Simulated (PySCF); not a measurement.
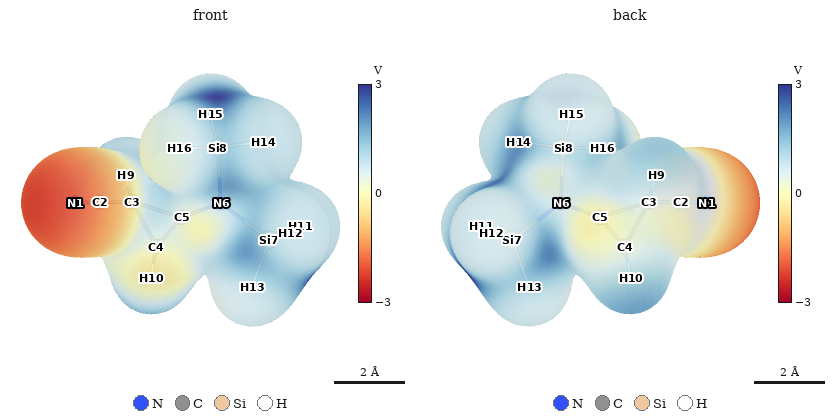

Figure 1: C4H8N2Si2. The electrostatic potential painted on the density surface at 0.004 e/bohr³, seen from the front and from behind; red is negative and blue positive.

Geometry: GFN2-xTB.

Method: PBE0/pcSseg-1, SCF density, gas phase, non-relativistic in PySCF.

```csv
atom,x (Å),y (Å),z (Å)
N,-2.5034,-0.2739,2.6794
C,-2.2305,0.0757,1.6213
C,-1.8685,0.5004,0.3162
C,-1.7823,-0.5164,-0.8120
C,-0.6449,-0.1087,-0.3316
N,0.6963,-0.0752,-0.2516
Si,1.5722,-1.0581,-1.4177
Si,1.3594,1.0261,0.9527
H,-2.1433,1.5343,0.1033
H,-2.3848,-1.0918,-1.4658
H,2.9026,-1.2342,-0.8502
H,1.6112,-0.3326,-2.6899
H,0.8333,-2.3102,-1.5474
H,2.7995,0.8150,0.8820
H,0.9962,2.3895,0.5566
H,0.7794,0.6691,2.2432
```

Q: Which sites attract a positive test charge, and which a negative one?

A: A positive charge is drawn to the negative regions and a negative charge to the positive ones. The most negative region (about −2.3 V) lies over N1, the most positive (about +2.9 V) over Si7 and Si8. N1 is a likely acceptor of a hydrogen bond.

Cost: the PBE0/pcSseg-1 NMR shielding run behind this (16 atoms in its input) needed 70 s on one thread of Arm Neoverse N1, with a peak memory of 0.77 GiB. The host was shared with other jobs, which can slow a run.
